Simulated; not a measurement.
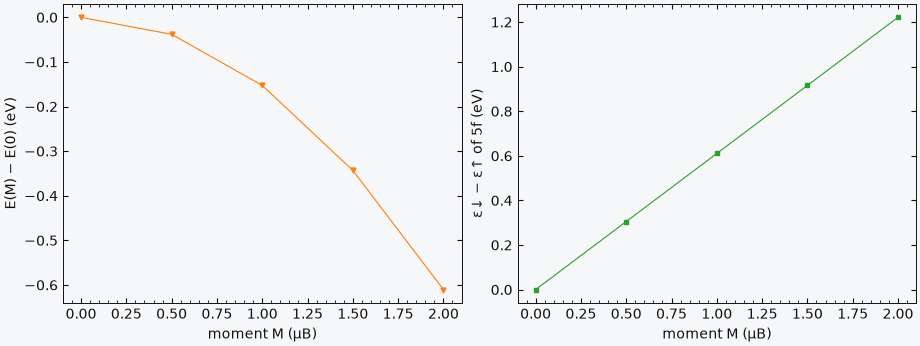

For Md³⁺ in [Rn] 5f12, the spin moment of the 5f shell is fixed at a series of values. The calculation used the in-house radial solver at this level: scalar-relativistic Kohn-Sham, PBE, spin-polarised, spherical densities, finite nucleus. The plot shows the energy and the exchange splitting.

What is the spin-polarisation energy, and which exchange integral follows?

Answer. The energy falls with the moment, to −0.610 eV at M = 2 μB, the largest moment run, in line with Hund's first rule (at fractional spins the functional's fractional-spin error adds to the fall). A fit E = −I M²/4 gives an exchange integral I of about 0.61 eV, and the exchange splitting grows nearly in proportion to M, to 1.22 eV (0.61 eV per μB).

Cost: 5 timed runs behind this took 0.26 to 0.28 s of wall time each (median 0.27 s), on one thread (processor not recorded).
